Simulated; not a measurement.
```xyz
6

C     0.4366    0.5413    0.4387
C    -0.8092    0.3909    0.5099
Li    2.4712    0.7305    0.3325
Si   -2.6037    0.4553    0.5607
H    -2.8653   -1.0435    0.8463
H     4.1585    0.8875    0.2443
```

Geometry: B3LYP-D3(BJ)/def2-SVPD.

Computed with isolated molecule in a Gaussian basis; Kohn-Sham density functional theory, functional PBE0.

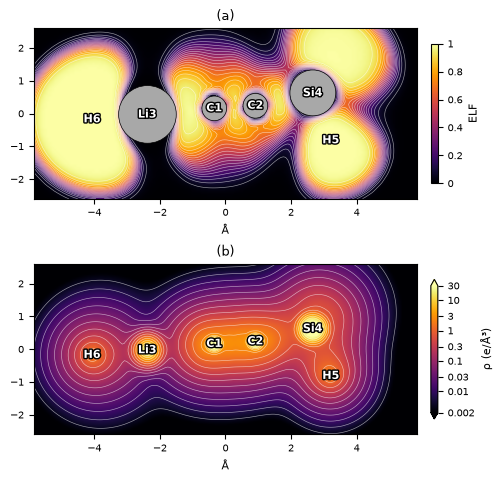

C$_{2}$H$_{2}$LiSi (charge −1). (a) electron localisation function; (b) total electron density on the molecular plane. Grey discs cover the atomic cores in the ELF map.

Interpret the plot.

The section cuts through C, Li, Si and H sites.
C–C (1.26 Å): the density is about 2.7 e/Å³ at the midpoint; the ELF peaks at about 0.90 between the atoms (a multiple bond).
C–Si (1.80 Å): ρ at the midpoint is about 1 e/Å³; the ELF peaks at about 0.95 between the atoms; localised, covalent bonding.
C–Li (2.05 Å): ρ is about 0.42 e/Å³ halfway; the ELF peaks at about 1 in the valence shell of C, 0.7 Å from its nucleus, and is about 0.90 at the midpoint.
Si–H (1.55 Å): ρ is about 0.72 e/Å³ halfway; the ELF climbs to about 1 towards the hydrogen, as it does in any bond to H.
Li–H (1.70 Å): the density is about 0.23 e/Å³ at the midpoint; the ELF climbs to about 1 towards the hydrogen.
The ELF also peaks beside Si4, away from the bonds: lone-pair regions.

Time and hardware: the run behind this (6 atoms in its input) needed 14 s of wall time on one thread of AMD EPYC (Zen 3). Launch command: `dft run input.yaml --threads 1 --pin off --max-ram 2610MiB --events-out events.jsonl --progress --plain --runs-dir runs`. The host was shared with other jobs. The program was a development build.
